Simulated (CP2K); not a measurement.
# GFN2-xTB run of C3H10OSi (trimethylsilanol)

Aim: the vertical ionisation energy of C3H10OSi (trimethylsilanol) at GFN2-xTB, from 2 runs. 

The results are computed with CP2K 2026.2.

10 further runs of the same task are left out: 5 that didn't finish, 5 set aside as unsound or not needed.

**1. The structure to begin with**

C3H10OSi has 15 atoms, charge 0, and is taken as a singlet. As SMILES, `C[Si](C)(C)O`. Geometry: relaxed at PBE0-D4/def2-TZVP. This is one conformer, not always the lowest.

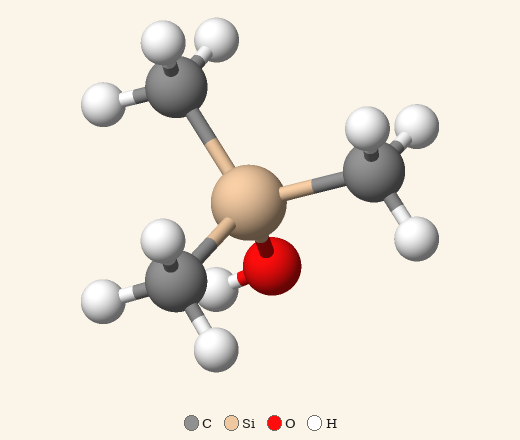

The structure, seen from a chosen angle (carbon grey, silicon light orange, oxygen red, hydrogen white).

**2. A single-point energy at GFN2-xTB**

gas.inp

```
&GLOBAL
 PROJECT_NAME gas
 RUN_TYPE ENERGY
 PRINT_LEVEL MEDIUM
&END GLOBAL

&FORCE_EVAL
 METHOD QUICKSTEP
 &DFT
  &QS
   METHOD XTB
   EPS_DEFAULT 1.0E-10
   &XTB
    GFN_TYPE TBLITE
    &TBLITE
     METHOD GFN2
    &END TBLITE
    CHECK_ATOMIC_CHARGES F
   &END XTB
  &END QS
  &POISSON
   PERIODIC NONE
   POISSON_SOLVER ANALYTIC
  &END POISSON
  &SCF
   SCF_GUESS ATOMIC
   EPS_SCF 1.0E-07
   MAX_SCF 150
   ADDED_MOS 4
   &DIAGONALIZATION
    ALGORITHM STANDARD
   &END DIAGONALIZATION
   &MIXING
    METHOD DIRECT_P_MIXING
    ALPHA 0.4
   &END MIXING
   &SMEAR ON
    METHOD FERMI_DIRAC
    ELECTRONIC_TEMPERATURE [K] 300
   &END SMEAR
  &END SCF
  &PRINT
   &MOMENTS
    PERIODIC F
    REFERENCE COM
    MAX_MOMENT 1
   &END MOMENTS
   &MO ON
    ENERGIES T
    OCCUPATION_NUMBERS T
    NDIGITS 6
    &EACH
     QS_SCF 0
    &END EACH
    ADD_LAST NUMERIC
   &END MO
   &HIRSHFELD OFF
   &END HIRSHFELD
  &END PRINT
 &END DFT
 &SUBSYS
  &CELL
   ABC 16.3 16.6 16.2
   PERIODIC NONE
  &END CELL
  &COORD
   C     -1.759880     0.191150     0.071540
   Si     0.089930     0.200980    -0.204700
   C      0.959910     0.370300     1.442320
   C      0.639300    -1.339490    -1.093220
   O      0.516200     1.448090    -1.213440
   H     -2.095970     1.106050     0.568270
   H     -2.057470    -0.651720     0.702020
   H     -2.296730     0.107790    -0.876880
   H      0.664600     1.288070     1.959260
   H      2.044780     0.393380     1.311290
   H      0.718200    -0.468650     2.101280
   H      0.405110    -2.234400    -0.510590
   H      1.717690    -1.322690    -1.268870
   H      0.142180    -1.426990    -2.062380
   H      0.312140     2.338130    -0.925910
  &END COORD
  &TOPOLOGY
   &CENTER_COORDINATES
   &END CENTER_COORDINATES
  &END TOPOLOGY
 &END SUBSYS
&END FORCE_EVAL
```

Run with:

```console
$ OMP_NUM_THREADS=1 cp2k.psmp gas.inp > gas.out
```

What it wrote:

```text
CP2K| version string:                                       CP2K version 2026.2
 CP2K| Input file name                                                   gas.inp

 GLOBAL| Basis set file name                                           BASIS_SET
 GLOBAL| Potential file name                                           POTENTIAL
 GLOBAL| Coordinate file name                                      __STD_INPUT__
 GLOBAL| Method name                                                        CP2K
 GLOBAL| Project name                                                        gas
 GLOBAL| Run type                                                         ENERGY
 GLOBAL| FFT library                                                       FFTW3
 GLOBAL| Diagonalization library                                       ScaLAPACK
 GLOBAL| Global print level                                               MEDIUM
 GLOBAL| Total number of message passing processes                             1
 GLOBAL| Number of threads for this process                                    1
 GLOBAL| CPU model name                          Intel(R) Xeon(R) Platinum 8488C

 CELL| Volume [angstrom^3]:                                          4383.396000
 CELL| Vector a [angstrom]:      16.300     0.000     0.000   |a| =    16.300000
 CELL| Vector b [angstrom]:       0.000    16.600     0.000   |b| =    16.600000
 CELL| Vector c [angstrom]:       0.000     0.000    16.200   |c| =    16.200000
 CELL| Angle (b,c), alpha [degree]:                                    90.000000
 CELL| Angle (a,c), beta  [degree]:                                    90.000000
 CELL| Angle (a,b), gamma [degree]:                                    90.000000
 CELL| Numerically orthorhombic:                                             YES
 CELL| Periodicity                                                          NONE

 GENERATE|  Preliminary Number of Bonds generated:                             0
 GENERATE|  Achieved consistency in connectivity generation.

                  #####   #####        #     #   #     #       #
                 #     # #     #      #    ##### #     #   # #####  ####
                 #     # #           #       #   ###   #       #   #    #
                 #     #  #####     #        #   #  #  #   #   #   ######
                 #   # #       #   #         #   #   # #   #   #   #
                 #    #  #     #  #          #   #  #  # # #   #    #   #
                  #### #  #####  #           #   ###   ##  #   #     ###

                                   GFN2-xTB
                                 Version 0.0

 xTB| Parameter file                                             xTB1_parameters
 xTB| Basis expansion STO-NG                                                   6
 xTB| Basis expansion STO-NG for Hydrogen                                      4
 xTB| Repulsive pair potential accuracy                               0.1000E-09
 xTB| Repulsive enhancement factor                                      0.000000
 xTB| Halogen interaction potential                                            T
 xTB| Halogen interaction potential cutoff radius                         20.000
 xTB| Nonbonded interactions                                                   F
 xTB| vdW potential type:                                              DFTD3(BJ)
 xTB| D3 Dispersion: Parameter                                         dftd3.dat
 xTB| Huckel constants ks kp kd                        1.850     2.250     2.000
 xTB| Huckel constants ksp k2sh                                  2.080     2.850
 xTB| Mataga-Nishimoto exponent                                            2.000
 xTB| Repulsion potential exponent                                         1.500
 xTB| Coordination number scaling kcn(s) kcn(p) kc     0.006    -0.003    -0.005
 xTB| Electronegativity scaling                                           -0.007
 xTB| Halogen potential scaling kxr kx2                          1.300     0.440
 xTB| SCC mixer:                                                       AUTO
 xTB| tblite accuracy:                                                 1.000E+00
 xTB| tblite SCC mixer damping:                                            0.400
 xTB| tblite SCC mixer iterations:                                           250
 xTB| tblite SCC mixer memory:                                               250
 xTB| tblite SCC mixer solver:                                         GVD
 xTB| tblite SCC mixer omega0:                                         1.000E-02
 xTB| tblite SCC mixer min weight:                                     1.000E+00
 xTB| tblite SCC mixer max weight:                                     1.000E+05
 xTB| tblite SCC mixer weight factor:                                  1.000E-02

 ATOMIC KIND INFORMATION

  1. Atomic kind: C                                     Number of atoms:       3

     Orbital Basis Set                                                 C _STO-4G

       Number of orbital shell sets:                                           2
       Number of orbital shells:                                               2
       Number of primitive Cartesian functions:                                8
       Number of Cartesian basis functions:                                    4
       Number of spherical basis functions:                                    4
       Norm type:                                                              3

     AE Potential information for                                         Carbon
       Gaussian exponent of the core charge distribution:               3.373250
       Electronic configuration (s p d ...):                       2   2   0   0

[... 102 lines left out ...]
 POISSON| Solver                                                        ANALYTIC
 POISSON| Periodicity                                                       NONE

 Extrapolation method: initial_guess

 Number of electrons:                                                         32
 Number of occupied orbitals:                                                 16
 Number of molecular orbitals:                                                35

 Number of orbital functions:                                                 35
 Number of independent orbital functions:                                     35

 SCF WAVEFUNCTION OPTIMIZATION

  Step     Update method      Time    Convergence         Total energy    Change
  ------------------------------------------------------------------------------
     1 TBLite/Diag 0.40E+00    0.0     1.14966899       -12.8294814917 -1.28E+01
     2 TBLite/Diag 0.40E+00    0.0     1.53732795       -15.2540341014 -2.42E+00
     3 TBLite/Diag 0.40E+00    0.0     0.61667000       -17.1549029372 -1.90E+00
     4 TBLite/Diag 0.40E+00    0.0     0.12500283       -17.2980253094 -1.43E-01
     5 TBLite/Diag 0.40E+00    0.0     0.03902520       -17.3248243506 -2.68E-02
     6 TBLite/Diag 0.40E+00    0.0     0.11781793       -17.3325467150 -7.72E-03
     7 TBLite/Diag 0.40E+00    0.0     0.05447517       -17.3422018089 -9.66E-03
     8 TBLite/Diag 0.40E+00    0.0     0.00110152       -17.3421828864  1.89E-05
     9 TBLite/Diag 0.40E+00    0.0     0.00739654       -17.3423721344 -1.89E-04
    10 TBLite/Diag 0.40E+00    0.0     0.00026104       -17.3423715881  5.46E-07
    11 TBLite/Diag 0.40E+00    0.0     0.00075063       -17.3423726672 -1.08E-06
    12 TBLite/Diag 0.40E+00    0.0     0.00002727       -17.3423726743 -7.04E-09
    13 TBLite/Diag 0.40E+00    0.0     0.00021937       -17.3423727874 -1.13E-07
    14 TBLite/Diag 0.40E+00    0.0     0.00003354       -17.3423727940 -6.66E-09
    15 TBLite/Diag 0.40E+00    0.0     0.00000637       -17.3423727942 -2.30E-10
    16 TBLite/Diag 0.40E+00    0.0     0.00000271       -17.3423727942  5.13E-11
    17 TBLite/Diag 0.40E+00    0.0     0.00000416       -17.3423727943 -5.80E-11
    18 TBLite/Diag 0.40E+00    0.0     0.00000011       -17.3423727943 -1.71E-13
    19 TBLite/Diag 0.40E+00    0.0     0.00000014       -17.3423727943 -9.59E-14
    20 TBLite/Diag 0.40E+00    0.0     0.00000003       -17.3423727943  0.00E+00

  *** SCF run converged in    20 steps ***

  Core Hamiltonian energy:                                    -17.61483248785893
  Repulsive potential energy:                                   0.22069386310767
  Electrostatic energy:                                         0.06010584287231
  Self-consistent dispersion energy:                           -0.00837264054997
  Non-self consistent dispersion energy:                        0.00003262817542
  Correction for halogen bonding:                               0.00000000000000
  Electronic entropic energy:                                  -0.00000000000000
  Fermi energy:                                                -0.14542870155080

  Total energy:                                               -17.34237279425350
  Total energy (extrapolated to T->0):                        -17.34237279425350

 MULLIKEN POPULATION ANALYSIS

  # Atom   Element   Kind        Atomic population                    Net charge
       1     C          1                 4.209634                     -0.209634
       3     C          1                 4.209631                     -0.209631
       4     C          1                 4.201729                     -0.201729
[... 11 lines of this table left out ...]
      15     H          4                 0.699619                      0.300381
 # Total charge                          32.000000                     -0.000000

 TB_DIPOLE| Dipole type                                             non-periodic
 TB_DIPOLE| Ref. Point [Bohr]      15.81543925      15.97620905      14.86973588
 TB_DIPOLE| Moment [a.u.]          -0.13716719       0.29203282       0.23347089
 TB_DIPOLE| Moment [Debye]         -0.34864419       0.74227331       0.59342374
 TB_DIPOLE| Derivative [a.u.]       0.00000000       0.00000000       0.00000000

 MO| EIGENVALUES AND OCCUPATION NUMBERS
 MO|
 MO|  Index      Eigenvalue [a.u.]        Eigenvalue [eV]             Occupation
 MO|      1              -0.760517             -20.694726               2.000000
 MO|      2              -0.647035             -17.606705               2.000000
 MO|      3              -0.563569             -15.335501               2.000000
[... 31 lines of this table left out ...]
 MO|     35               0.739805              20.131120               0.000000
 MO| Sum:                                                              32.000000
 MO| E(Fermi):           -0.145429 a.u.         -3.957316 eV
 MO| Band gap:            0.274869 a.u.          7.479552 eV

 ENERGY| Total FORCE_EVAL ( QS ) energy [hartree]            -17.342372794253503

 MEMORY| Estimated peak process memory [MiB]                                 190

 -------------------------------------------------------------------------------
 ----                             MULTIGRID INFO                            ----
 -------------------------------------------------------------------------------
 total grid count     :           930              cutoff [a.u.]            1.00

 -------------------------------------------------------------------------------
 -                                                                             -
 -                                T I M I N G                                  -
 -                                                                             -
 -------------------------------------------------------------------------------
 SUBROUTINE                       CALLS  ASD         SELF TIME        TOTAL TIME
                                MAXIMUM       AVERAGE  MAXIMUM  AVERAGE  MAXIMUM
 CP2K                                 1  1.0    0.004    0.004    0.152    0.152
 qs_energies                          1  2.0    0.000    0.000    0.142    0.142
 scf_env_do_scf                       1  3.0    0.000    0.000    0.137    0.137
 scf_env_do_scf_inner_loop           20  4.0    0.017    0.017    0.137    0.137
 qs_scf_new_mos                      20  5.0    0.000    0.000    0.108    0.108
 copy_dbcsr_to_fm                    41  6.4    0.000    0.000    0.050    0.050
 dbcsr_complete_redistribute         83  8.2    0.024    0.024    0.049    0.049
 calculate_dm_sparse                 21  6.0    0.000    0.000    0.047    0.047
 cp_dbcsr_plus_fm_fm_t               21  7.0    0.000    0.000    0.046    0.046
 dbcsr_multiply_generic              21  8.0    0.001    0.001    0.042    0.042
 make_m2s                            42  9.0    0.000    0.000    0.036    0.036
 qs_diis_b_step                      19  6.0    0.000    0.000    0.026    0.026
 make_images                         42 10.0    0.001    0.001    0.025    0.025
 mp_cart_create                      43  8.4    0.024    0.024    0.024    0.024
 make_images_data                    42 11.0    0.000    0.000    0.023    0.023
 -------------------------------------------------------------------------------

 -------------------------------------------------------------------------------
```

Wall time 1.4 s (1 thread of Intel Xeon Platinum 8488C (Sapphire Rapids), shared host); peak memory 0.19 GiB.

(Part 1 of 2 ends here.)
